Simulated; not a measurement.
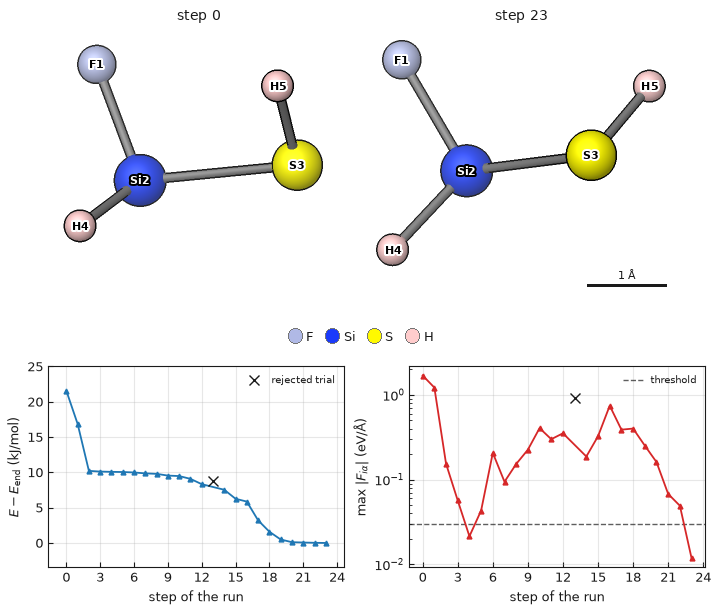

First and last geometry of a relaxation of SiH$_{2}$SF (multiplicity 2) (coarse preliminary run), with the history of the run. The picture is a ball-and-stick view, seen at a tilt.

The start comes from a force field.

Theory: UKS PBE-D4/def2-SVP. (force threshold 0.03 eV/Å; at most 200 steps)

### Did the run converge, and what did it change?

It converged. The energy falls by 21.6 kJ/mol in 22 accepted moves (23 points after the start). The largest force component goes from 1.7 to 0.012 eV/Å. The line search rejected the trial step at point 13 of the run, counted from 0. The forces were under the threshold at step 4 (counted from 0), but the run went on from there. H5 moves most after the best rigid fit: 0.97 Å. Largest moves by element: H 0.97 Å, S 0.94 Å, F 0.27 Å, Si 0.18 Å. Some distances before and after: F1–Si2 1.590 → 1.648 Å, Si2–S3 2.123 → 2.153 Å, Si2–H4 1.496 → 1.513 Å, S3–H5 1.350 → 1.364 Å. Among the angles between lasting bonds that change: F1–Si2–S3 106.9° → 112.4°. Among other motions, groups turn about Si2–S3 by about 110°.

Cost: the run behind this (5 atoms in its input) took 30 s of wall time on 2 threads (processor not recorded). The program was a development build.
